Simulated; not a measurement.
## Single-point calculation, with input and output: Ta$_{2}$N

System: Ta$_{2}$N (slab, 6 atoms in the cell).
Method: DFT PBE+D3(BJ), scalar-relativistic, plane waves, PAW, PAW set soft_1, no spin polarisation.

Figures and captions count atoms from 1; the log counts them from 0 in places.

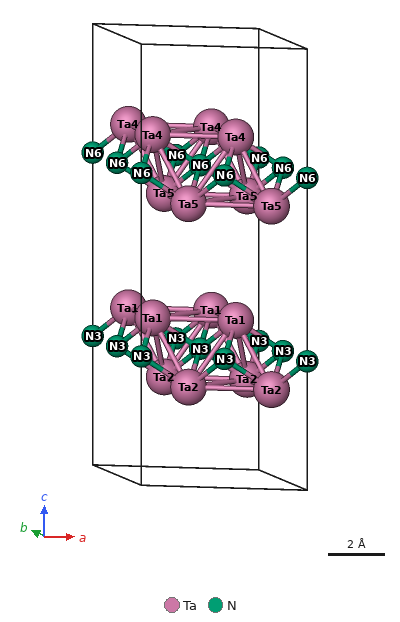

Figure 1. The structure (ball-and-stick view of the 2 × 2 repeat of the cell, with the vacuum cut short, seen slightly off an axis; atoms are numbered from 1 in the order of the input). An atom can appear more than once, as a periodic image. Near neighbours in the periodic cell (some may lie outside the picture): Ta has 3 N at 2.13 Å and 9 Ta at 2.95 to 3.07 Å; N has 6 Ta at 2.13 Å.

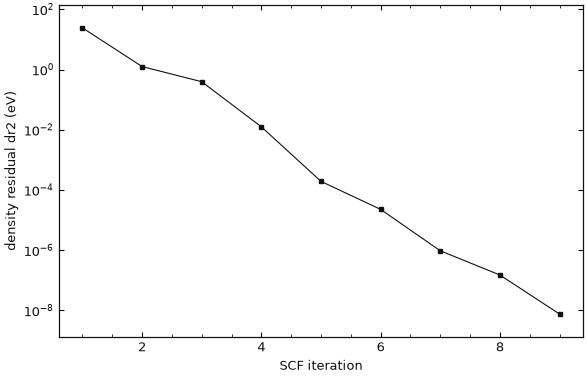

Figure 2. Convergence of the self-consistent field: density residual dr2 against the SCF iteration. The residual falls at every step.

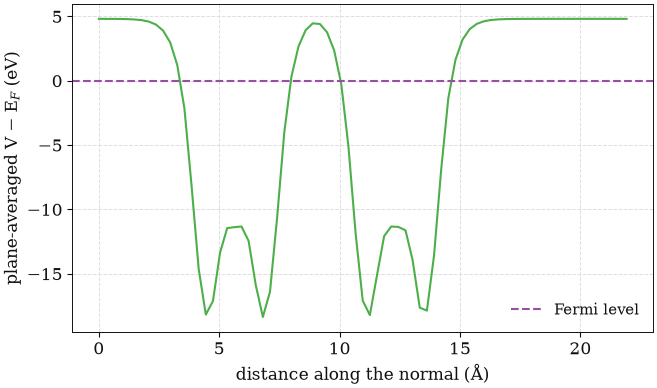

Figure 3. Plane average of the electrostatic potential energy of an electron across the cell, from the Fermi level. The vacuum level lies 4.81 eV above the Fermi level.

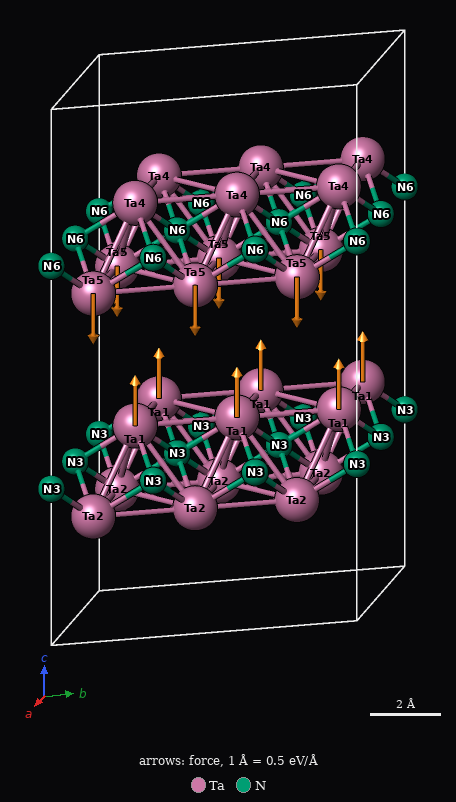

Figure 4. Forces on the atoms as orange arrows (ball-and-stick view of the 2 × 3 repeat of the cell, with the vacuum cut short, seen slightly off an axis; atoms are numbered from 1 in the order of the input); the smallest are left out. The largest act on Ta1, Ta5 (0.78 eV/Å). The geometry is not a stationary point of this energy.

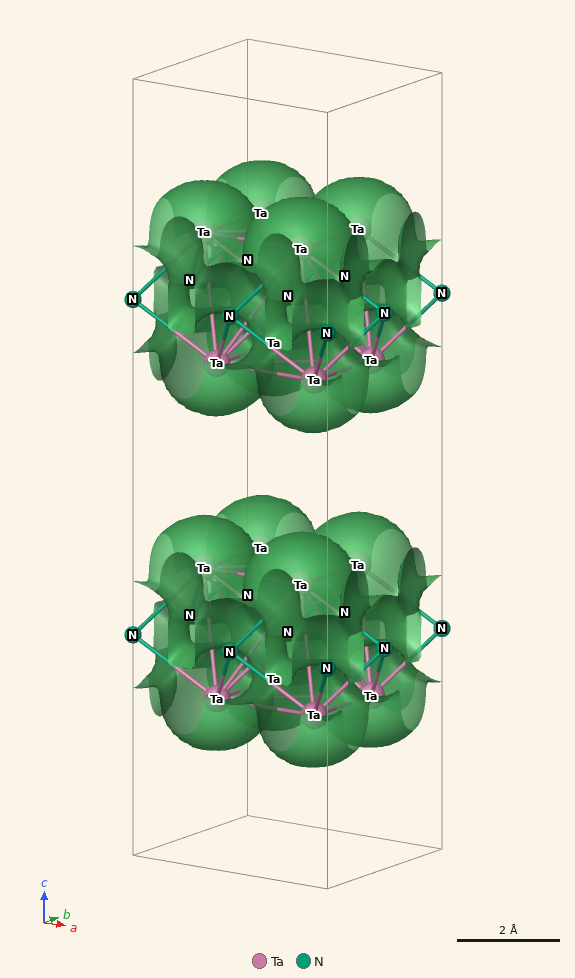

Figure 5. Isosurface of the valence charge density (pseudo) at 0.4 e/Å³ (green), seen slightly off an axis. Sticks mark near contacts. At this value the density is joined into sheets; it holds about 80 % of the electrons treated as valence (semicore included). It is pinched off along the Ta–Ta (2.95 Å) and Ta–Ta (3.07 Å) contacts. On the grid the lowest density along these lines, outside the cores, is 0.65 e/Å³ (Ta–N, 2.13 Å), 0.29 e/Å³ (Ta–Ta, 2.95 Å) and 0.26 e/Å³ (Ta–Ta, 3.07 Å). Core electrons are frozen (PAW), so the fields are smoothed inside the atomic spheres.

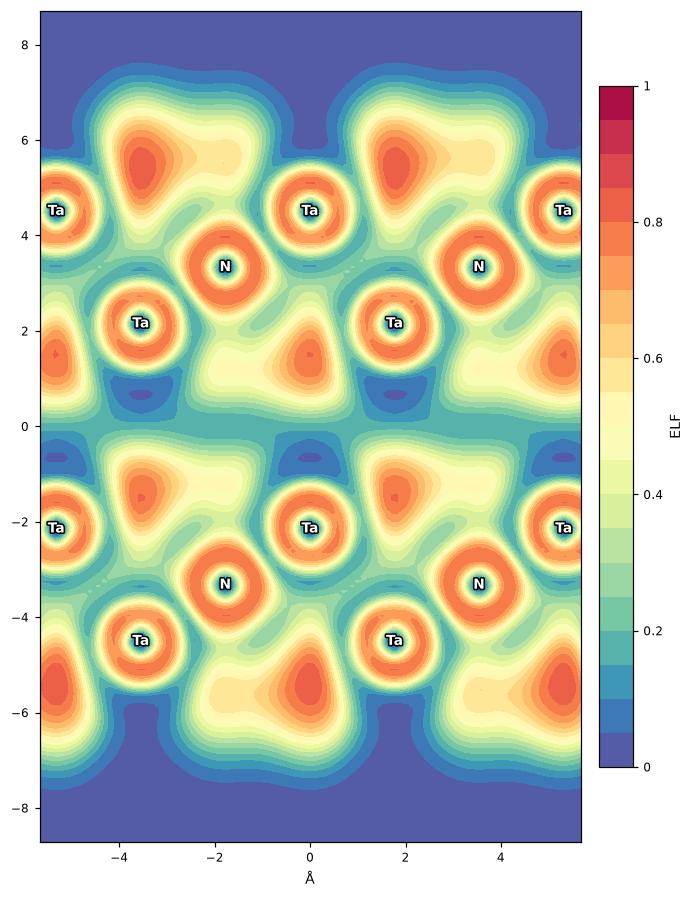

Figure 6. ELF on the (110) plane of the calculation cell, a cut from vacuum to vacuum. Ta–N (2.13 Å): the ELF peaks at about 0.80 in the valence shell of N, 0.6 Å from its nucleus, and drops to about 0.20 between the two atoms (a polar contact without a shared pair, in a metal). Ta–Ta (2.95 Å): the ELF is about 0.25 at the midpoint (no shared electron pair). The strong features right at Ta lie inside the PAW spheres (semicore, d or f shells) and say nothing about bonding.

These pictures come from the run below.

**Input file**
```yaml
crystal:
  lattice:
    - [3.070858788, 0.0, 0.0]
    - [-1.535429394, 2.6594417218, 0.0]
    - [0.0, 0.0, 22.214039072]
  atoms:
    - { symbol: Ta, position: [0.3333333333, 0.6666666667, 0.3086795478] }
    - { symbol: Ta, position: [0.6666666667, 0.3333333333, 0.2025745964] }
    - { symbol: "N", position: [0.0, 0.0, 0.2556270721] }
    - { symbol: Ta, position: [0.3333333333, 0.6666666667, 0.6083557802] }
    - { symbol: Ta, position: [0.6666666667, 0.3333333333, 0.5022508288] }
    - { symbol: "N", position: [0.0, 0.0, 0.5553033045] }
basis:
  ecutwfc: 420
kpoints:
  mp_grid: { grid: [12, 12, 1] }
hamiltonian:
  xc: pbe
  pseudopotentials: { kind: paw, paw: { folder: soft_1 } }
  dispersion: d3bj
scf:
  occupations: { method: gaussian, width: 0.1 }
output:
  forces: true
  eigenvalues: true
  write_density: true
  write_potential: true
  elf: true
  volumetric_format: npy
efield:
  axis: 3
  dipole_correction: true
  ramp_width: 0.04
```

Run as:
```bash
dft run input.yaml --threads 1 --pin off --max-ram 3072MiB --backend cpu --events-out ev --progress --plain --runs-dir out
```

**What the program printed**
```
Engine: dft, x86_64-unknown-linux-gnu
Pseudopotentials: kind: paw
Pseudopotential: Ta, paw, valence charge 13, recommended cutoff 420 eV (normal), [file]
Pseudopotential: N, paw, valence charge 5, recommended cutoff 420 eV (normal), [file]
Functional definition: PBE
  parameter kappa = 0.804
  parameter beta = 0.06672455060314922
  exchange = pbe_x(kappa = kappa, mu = beta*pi^2/3)
  correlation = pbe_c(beta = beta)
Crystal: 6 atoms, lattice volume = 181.417 Å³
Basis set: ecut = 420 eV, 3543 PW (Γ), exchange–correlation on 48×48×300 points (8 copies of the dense FFT grid, shifted against one another)
Bands: 38, of which v1, the nominal top of the filled ones, is band 31 counted from 1 (30 counted from 0)
Symmetry: 6 space group operations
k-points: 19 of 144 (time reversal used)
Non-local potential: Ta, projectors of the file, l = 0: 3, l = 1: 2, l = 2: 2, l = 3: 1
Non-local potential: N, projectors of the file, l = 0: 2, l = 1: 2, l = 2: 1
PAW form: soft (Blöchl's): semilocal exchange-correlation on the pseudo side does not see the compensation charge
PAW one-centre angular grid: Ta, 590 points (default); XC on 64 Gauss nodes
PAW one-centre angular grid: N, 110 points (default); XC on 64 Gauss nodes
Initial density: superposition of atomic densities (neutral atoms: chi_scale 0, normalization atom)
Initial wavefunctions: pseudopotential atomic-orbital guess
Functional: x = pbe(κ = 0.804, μ = 0.2195149727645171), c = pbe(β = 0.06672455060314922)
SCF iter   1: F=—  HF=-40506.817989 eV  |F-HF|=—  |Δ(HF+E_count)|=         —  Δρ=8.28e-2  dr2=2.43e1  ethr=3.10e-3  p=0.000 e·Å  D=1.69e-7 V/Å  ΔV_dip=-0.00 eV  dr2_dipole=6.43e-7  V_vac-E_F(+/−)=6.50/6.50 eV  ⟨swp⟩=8.1  Hψ=3614  notcnv=0
efield: sawtooth ramp at fractional position 0.8855 (placed from the atoms, in the widest stretch of the axis that holds none; the zero of the levels goes with the place), width 0.0400; the density the first Hamiltonian is built on has a dipole p = 0.000 e·Å; the dipole correction subtracts the counter field D = 1.69e-7 V/Å, which shifts the + side's vacuum level by -0.00 eV against the − side's; the planar-averaged density in the ramp window peaks in size at 2.5e-6 e/Å³
preconditioner: auto → LDOS  [metal: Δε(μ)=0.002 eV  Ē_g=6.807 eV  σ=0.100 eV  W_gap=0.01  n_scr=16 (ndim 8)  ℏωp=14.1 eV  f_vac=0.405  D(μ)=6.62/eV (n_scr^D=60)  β→1.0]
SCF iter   2: F=—  HF=-40502.094860 eV  |F-HF|=—  |Δ(HF+E_count)|=    4.72e0  Δρ=2.64e-2  dr2=1.26e0  ethr=3.10e-3  p=-0.001 e·Å  D=-1.00e-3 V/Å  ΔV_dip=0.02 eV  dr2_dipole=1.74e-3  V_vac-E_F(+/−)=5.25/5.23 eV  ⟨swp⟩=3.9  Hψ=1679  notcnv=0  defer=26
SCF iter   3: F=—  HF=-40502.069773 eV  |F-HF|=—  |Δ(HF+E_count)|=   2.51e-2  Δρ=1.21e-2  dr2=3.95e-1  ethr=2.03e-3  p=0.001 e·Å  D=7.51e-4 V/Å  ΔV_dip=-0.02 eV  dr2_dipole=6.20e-4  V_vac-E_F(+/−)=5.01/5.03 eV  ⟨swp⟩=2.6  Hψ=1365  notcnv=0  defer=26
SCF iter   4: F=—  HF=-40501.955006 eV  |F-HF|=—  |Δ(HF+E_count)|=   1.15e-1  Δρ=2.41e-3  dr2=1.26e-2  ethr=6.38e-4  p=0.000 e·Å  D=2.24e-4 V/Å  ΔV_dip=-0.00 eV  dr2_dipole=1.69e-4  V_vac-E_F(+/−)=4.85/4.86 eV  ⟨swp⟩=3.3  Hψ=1741  notcnv=0  defer=27
SCF iter   5: F=—  HF=-40501.954409 eV  |F-HF|=—  |Δ(HF+E_count)|=   5.97e-4  Δρ=3.87e-4  dr2=1.94e-4  ethr=2.03e-5  p=0.000 e·Å  D=9.71e-5 V/Å  ΔV_dip=-0.00 eV  dr2_dipole=8.89e-6  V_vac-E_F(+/−)=4.84/4.84 eV  ⟨swp⟩=2.9  Hψ=1385  notcnv=0  defer=27
SCF iter   6: F=—  HF=-40501.954626 eV  |F-HF|=—  |Δ(HF+E_count)|=   2.18e-4  Δρ=7.98e-5  dr2=2.28e-5  ethr=3.12e-7  p=0.000 e·Å  D=2.67e-5 V/Å  ΔV_dip=-0.00 eV  dr2_dipole=7.67e-7  V_vac-E_F(+/−)=4.82/4.82 eV  ⟨swp⟩=3.3  Hψ=1431  notcnv=0  defer=27
SCF iter   7: F=—  HF=-40501.954707 eV  |F-HF|=—  |Δ(HF+E_count)|=   8.03e-5  Δρ=1.82e-5  dr2=9.63e-7  ethr=3.67e-8  p=0.000 e·Å  D=6.40e-6 V/Å  ΔV_dip=-0.00 eV  dr2_dipole=6.12e-8  V_vac-E_F(+/−)=4.82/4.82 eV  ⟨swp⟩=2.4  Hψ=970  notcnv=0  defer=27
SCF iter   8: F=—  HF=-40501.954707 eV  |F-HF|=—  |Δ(HF+E_count)|=   2.61e-7  Δρ=6.55e-6  dr2=1.51e-7  ethr=1.61e-10  p=-0.000 e·Å  D=-1.41e-6 V/Å  ΔV_dip=0.00 eV  dr2_dipole=8.57e-10  V_vac-E_F(+/−)=4.82/4.82 eV  ⟨swp⟩=23.3  Hψ=7581  notcnv=0
SCF iter   9: F=-40501.954707 eV  HF=-40501.954707 eV  |F-HF|=3.31e-9  |Δ(HF+E_count)|=   2.27e-8  Δρ=1.55e-6  dr2=7.64e-9  ethr=1.61e-10  p=0.000 e·Å  D=1.20e-6 V/Å  ΔV_dip=-0.00 eV  dr2_dipole=2.81e-10  V_vac-E_F(+/−)=4.82/4.82 eV  ⟨swp⟩=12.3  Hψ=5759  notcnv=0
SCF 1 converged in 9 iterations: F = -40501.954707 eV  dr2 = 7.64e-9
  greatest PAW one-centre occupation: 0.999 electrons in one spin orbital (limit 2), on the Ta atom at site 3 (counted from 0), in its partial waves of l = 0
WARN: The output density's exchange-correlation potential varies sharply where the density is thin. Do not read a vacuum level from v_tot or v_xc, or from such a field of the output density. On a cell that repeats whose density bears no net charge and no dipole along the vacuum's axis use v_es (v_loc + v_h of the components); under efield.dipole_correction with no amplitude use v_es + v_field, which holds any external_charges[].barrier, or the levels of the report's work_function block, which leave it out; under a non-zero efield.amplitude the vacuum is tilted and has no level; on a cell that repeats and bears such a dipole with no correction it is tilted too, and efield.dipole_correction with no amplitude gives each side of its ramp a level where efield: is served; in a cell that repeats whose density bears a net charge (total_charge, or a fill off its count) it is curved and has none; of a slab under crystal.periodic whose density bears no net charge use v_es, which has a level on each side, short of where the two are joined; of another it falls or rises all the way out and has none; of a slab beside external_charges read slab_vacuum_level instead, which it has where they leave it neutral. The grid or the basis barely resolves most such structure, and the values can differ between equally converged runs; as a rule a tighter scf.convergence.dr2_threshold does not remove it. Where the density itself ripples (under the LDA too) a higher basis.ecutwfc lessens it. The files hold the spikes' plane waves up to the density's cutoff. Files: v_tot_of_output_density and the like, and their columns of v_z.tsv (output.write_potential); v_xc_of_output_density and the like, and their columns of v_comp_z.tsv (output.write_potential_components). Measured: with its Gaussian average of σ = 0.25 Å subtracted twice, the exchange-correlation potential is over 0.1 eV at 1776 of the grid points where the equally averaged density (valence and model cores) is under 1e-3 e/Å³, and 0.908 eV at the most among them, at an averaged density of 4.5e-7 e/Å³. The input density's (outcome.potential() and, of a run that writes arrays, v_tot and v_xc) is over 0.1 eV, so measured, at 34 points of its own thin density, 0.147 eV at the most. See output.write_potential in the manual, Limitations
SCF converged after 9 iterations
Free energy (F): -40501.954707 eV
Harris-Foulkes:  -40501.954707 eV  (|F-HF|=3.31e-9)
Internal energy: -40501.931969 eV  (E = F + TS)
E sigma→0 (E₀):  -40501.943338 eV
Entropy (-TS):   -0.022738 eV (-3.790 meV/atom)
Fermi energy:    6.183485 eV
Dipole field:    D = 0.000025 V/Å  (p = 0.000025 e·Å, saw-weighted, corrected)
Work function:   Φ+ = 4.8148 eV   Φ− = 4.8154 eV
Levels:          The Fermi level and band energies are counted from a zero that moves with the ramp; work functions are not
--- Per-component energies (eV) ---
  E_band       = -1185.427536
  E_kinetic    = 1827.901210
  E_local      = -37094.988264  (includes V_loc(G=0)·N_el)
  E_nonlocal   = 26.081149
  E_hartree    = 17794.582709
  E_xc         = -1400.435674
  E_vxc        = -1080.789038  (∫ρ·V_xc dr)
  E_paw        = -33474.856900  (= ΣΔE_a)
  E_vpaw       = -452.790411  (= ΣTr[D̂ρ^β])
  E_aug_tail   = 0.002042  (compensation charges beyond the density's cutoff)
  E_efield     = 0.000000  (sawtooth field / dipole correction)
  E_vefield    = 0.000000  (∫n·V_field dr)
  E_ewald      = 11821.791340
  E_disp       = -2.009581  (pairwise vdW)
  E_smearing   = -0.022738  (= −TS)
  E_closure    = -0.000000  (closes the sum)
  Σ components = -40501.954707   (vs F -40501.954707, Δ=0.00e0)
--- Forces (eV/Å), atoms counted from 1 ---
  atom   1  Ta     0.00000000     0.00000000     0.78427986
  atom   2  Ta    -0.00000000    -0.00000000    -0.04451913
  atom   3  N      0.00000000     0.00000000     0.04532830
  atom   4  Ta     0.00000000     0.00000000     0.04457680
  atom   5  Ta    -0.00000000    -0.00000000    -0.78433190
  atom   6  N     -0.00000000    -0.00000000    -0.04531189
  max |Σ_I F_I| component: 2.20e-5 eV/Å
--- Band table (eV; the first three rows and the last of 19) ---
  k-point 0: bands = ["-62.4309", "-62.4309", "-62.3684", "-62.3684", "-29.4996", "-29.4984", "-28.7987", "-28.7972", "-28.6071", "-28.6071", "-28.6070", "-28.6070", "-28.5225", "-28.5225", "-28.5224", "-28.5224", "-11.3784", "-11.3756", "-2.6247", "-2.6056", "-0.4512", "-0.4512", "-0.4506", "-0.4506", "2.9863", "3.5665", "4.4651", "5.2421", "5.2529", "5.5720", "5.5720", "5.5780", "5.5780", "6.4241", "7.4990", "7.5165", "7.6206", "7.6206"]
  k-point 1: bands = ["-62.4273", "-62.4272", "-62.3664", "-62.3664", "-29.4869", "-29.4857", "-28.8107", "-28.8093", "-28.6461", "-28.6461", "-28.6234", "-28.6233", "-28.5626", "-28.5625", "-28.5270", "-28.5270", "-11.3190", "-11.3166", "-2.4440", "-2.4259", "-0.6941", "-0.6838", "-0.4307", "-0.4300", "3.2275", "3.7996", "4.4227", "5.0576", "5.1151", "5.2930", "5.3513", "5.7348", "5.7415", "6.1570", "7.0568", "7.3878", "7.5141", "7.5338"]
  k-point 2: bands = ["-62.4171", "-62.4171", "-62.3610", "-62.3610", "-29.4533", "-29.4523", "-28.8740", "-28.8730", "-28.7239", "-28.7237", "-28.6658", "-28.6656", "-28.6650", "-28.6649", "-28.5423", "-28.5422", "-11.1681", "-11.1665", "-1.9867", "-1.9707", "-1.1690", "-1.1494", "-0.3904", "-0.3898", "3.6047", "4.0083", "4.1379", "4.4448", "4.5862", "5.0428", "5.6299", "6.1796", "6.1897", "6.2687", "6.9343", "7.4769", "7.5875", "7.6071"]
  k-point 18: bands = ["-62.3630", "-62.3630", "-62.3408", "-62.3408", "-29.2230", "-29.2229", "-29.2131", "-29.2131", "-29.2036", "-29.2035", "-28.9201", "-28.9199", "-28.8046", "-28.8046", "-28.7938", "-28.7938", "-10.6327", "-10.6326", "-1.5090", "-1.5090", "-1.5010", "-1.5010", "-0.2323", "-0.2311", "4.6900", "4.7183", "4.7183", "4.7940", "4.7940", "4.8444", "6.2786", "6.5559", "7.5543", "7.5543", "7.8104", "7.8104", "9.1467", "9.1467"]
```

**Results in brief**

```csv
quantity,value
outcome,converged
electrons treated,62
free energy,−40501.9547 eV
"work function, top face",4.81 eV
"work function, bottom face",4.82 eV
Fermi energy,6.183 eV
gap on the k-point mesh,none (metallic)
work function (upper face),4.81 eV
largest force (length of the vector),0.784 eV/Å
hardware,"1 thread of Intel Xeon (Sapphire Rapids), 32 GiB of memory available, shared host"
wall time,13 s
peak memory,0.48 GiB
```

The program warns: the exchange-correlation potential is rough where the density is thin. Spin–orbit coupling is left out, which matters for Ta.
